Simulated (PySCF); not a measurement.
# C2H5N (N-methylmethanimine) at 6 levels

Wanted: a comparison of 6 runs (CAM-B3LYP/aug-cc-pVDZ, M06-2X/aug-cc-pVDZ, PBE/aug-cc-pVDZ, TPSS/aug-cc-pVDZ, r2SCAN/aug-cc-pVDZ, wB97X/aug-cc-pVDZ) of C2H5N (N-methylmethanimine). The job is set up through a Python script.

Program for the calculation: PySCF 2.14.0.

**1. The molecule**

C2H5N has 8 atoms, charge 0, and is taken as a singlet. As SMILES, `C=NC`. Geometry: relaxed at PBE0-D4/def2-TZVP.

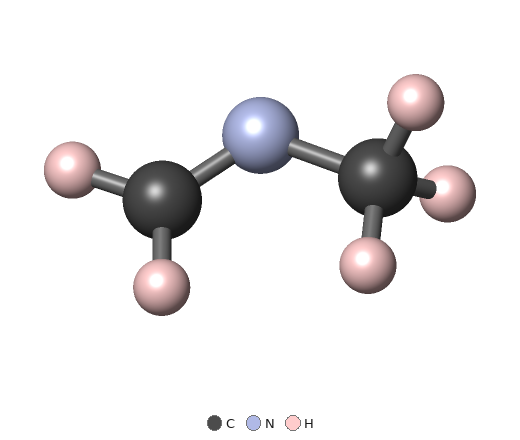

Viewed from a chosen angle; carbon dark grey, nitrogen light blue, hydrogen pink.

**2. A single-point energy at CAM-B3LYP/aug-cc-pVDZ (run 1)**

The input, input.py:

```python
from pyscf import gto, dft

mol = gto.M(
    atom='''
C       -0.710300       0.748600      -0.789300
N        0.446000       0.313400      -0.558400
C        0.623700      -0.564000       0.568100
H       -1.585200       0.492200      -0.173900
H       -0.872600       1.413800      -1.636900
H       -0.302900      -0.759200       1.127700
H        1.036200      -1.514100       0.218000
H        1.365100      -0.130600       1.244700
''',
    max_memory=1860,
    verbose=3,
    basis='aug-cc-pvdz',
)

calc0 = dft.RKS(mol)
calc0.xc = 'cam-b3lyp'
calc0.conv_tol = 1e-10
calc0.grids.level = 5
calc0.kernel()
if not calc0.converged:
    calc0 = calc0.newton().run(calc0.mo_coeff, calc0.mo_occ)

etot = calc0.e_tot
print('E(%s) = %.9f' % ('CAM-B3LYP', etot))
```

Launch:

```bash
OMP_NUM_THREADS=1 python input.py
```

Output:

```text
converged SCF energy = -133.879356174816
E(CAM-B3LYP) = -133.879356175
```

It took 33 s on 1 thread of Arm Neoverse V1, shared host; peak memory 0.6 GiB.

**3. A single-point energy at M06-2X/aug-cc-pVDZ (run 2)**

The input, calc.py:

```python
from pyscf import gto, dft

molecule = gto.Mole()
molecule.atom = '''
C   -0.710300   0.748600  -0.789300
N    0.446000   0.313400  -0.558400
C    0.623700  -0.564000   0.568100
H   -1.585200   0.492200  -0.173900
H   -0.872600   1.413800  -1.636900
H   -0.302900  -0.759200   1.127700
H    1.036200  -1.514100   0.218000
H    1.365100  -0.130600   1.244700
'''
molecule.basis = 'aug-cc-pvdz'
molecule.verbose = 3
molecule.max_memory = 1860
molecule.build()

mf = dft.RKS(molecule)
mf.xc = 'm06-2x'
mf.grids.level = 5
mf.conv_tol = 1e-10
mf.kernel()
if not mf.converged:
    mf = mf.newton().run(mf.mo_coeff, mf.mo_occ)

e_final = mf.e_tot
print('Final energy', e_final)
```

Launch:

```bash
OMP_NUM_THREADS=1 python calc.py
```

Output:

```text
converged SCF energy = -133.889202819862
Final energy -133.88920281986165
```

Wall time 53 s (1 thread of Arm Neoverse V1, shared host); peak memory 0.66 GiB.

Runs 3 to 4 aren't shown in full; the table further down has their settings and results.

**4. The energy at r2SCAN/aug-cc-pVDZ (run 5)**

The input, job.py:

```python
from pyscf import gto, dft

system = gto.M(
    atom=[
    ('C', (-0.710300, 0.748600, -0.789300)),
    ('N', (0.446000, 0.313400, -0.558400)),
    ('C', (0.623700, -0.564000, 0.568100)),
    ('H', (-1.585200, 0.492200, -0.173900)),
    ('H', (-0.872600, 1.413800, -1.636900)),
    ('H', (-0.302900, -0.759200, 1.127700)),
    ('H', (1.036200, -1.514100, 0.218000)),
    ('H', (1.365100, -0.130600, 1.244700)),
],
    spin=0,
    verbose=3,
    basis='aug-cc-pvdz',
    max_memory=1860,
)

calc0 = dft.RKS(system, xc='r2scan')
calc0.grids.level = 5
calc0.conv_tol = 1e-10
calc0.kernel()
if not calc0.converged:
    calc0 = calc0.newton().run(calc0.mo_coeff, calc0.mo_occ)

e_tot = calc0.e_tot
print('E(%s) = %.9f' % ('R2SCAN', e_tot))
```

Launch:

```bash
OMP_NUM_THREADS=1 python job.py
```

Output:

```text
converged SCF energy = -133.870082396899
E(R2SCAN) = -133.870082397
```

It took 47 s on 1 thread of Arm Neoverse V1, shared host; peak memory 0.66 GiB.

**5. The energy at wB97X/aug-cc-pVDZ (run 6)**

The input, job.py:

```python
from pyscf import gto, dft

mol = gto.M(
    atom='''
C     -1.342272     1.414649    -1.491561
N      0.842818     0.592240    -1.055223
C      1.178622    -1.065806     1.073553
H     -2.995594     0.930123    -0.328623
H     -1.648975     2.671695    -3.093293
H     -0.572398    -1.434680     2.131044
H      1.958134    -2.861234     0.411960
H      2.579665    -0.246798     2.352142
''',
    verbose=3,
    max_memory=1860,
    charge=0,
    basis='aug-cc-pvdz',
    spin=0,
    unit='bohr',
)

mf = dft.RKS(mol)
mf.xc = 'wb97x'
mf.conv_tol = 1e-10
mf.grids.level = 5
mf.kernel()
if not mf.converged:
    mf = mf.newton().run(mf.mo_coeff, mf.mo_occ)

e_final = mf.e_tot
print('Final energy', e_final)
```

Launch:

```bash
OMP_NUM_THREADS=1 python job.py
```

Output:

```text
converged SCF energy = -133.915955697769
Final energy -133.9159556977689
```

Wall time 35 s (1 thread of Arm Neoverse V1, shared host); peak memory 0.6 GiB.

**6. All runs side by side**

```csv
run,level,energy (Eh),dipole moment (D),HOMO energy (eV),LUMO energy (eV),wall time
1,CAM-B3LYP/aug-cc-pVDZ,-133.879356,1.59,-8.81,0.39,33 s
2,M06-2X/aug-cc-pVDZ,-133.889203,1.55,-8.75,0.00,53 s
3,PBE/aug-cc-pVDZ,-133.777417,1.41,-5.90,-1.51,20 s
4,TPSS/aug-cc-pVDZ,-133.981052,1.44,-6.00,-1.29,48 s
5,r2SCAN/aug-cc-pVDZ,-133.870082,1.46,-6.18,-1.24,47 s
6,wB97X/aug-cc-pVDZ,-133.915956,1.61,-9.83,1.21,35 s
```

**7. What came out**

| quantity | value |
| --- | --- |
| run 6: total energy | -133.91596 Eh |
| run 6: dipole moment | 1.61 D |
| run 6: HOMO energy | -9.83 eV |
| run 6: LUMO energy | 1.21 eV |
| run 6: HOMO–LUMO gap | 11.05 eV |

**Reading.** The dipole moment (its size) runs from 1.41 D (PBE/aug-cc-pVDZ) to 1.61 D (wB97X/aug-cc-pVDZ). The HOMO–LUMO gap runs from 4.39 eV (PBE/aug-cc-pVDZ) to 11.05 eV (wB97X/aug-cc-pVDZ). Totals of different functionals can't be ranked against each other. All runs together took 3.9 min, the longest 53 s.
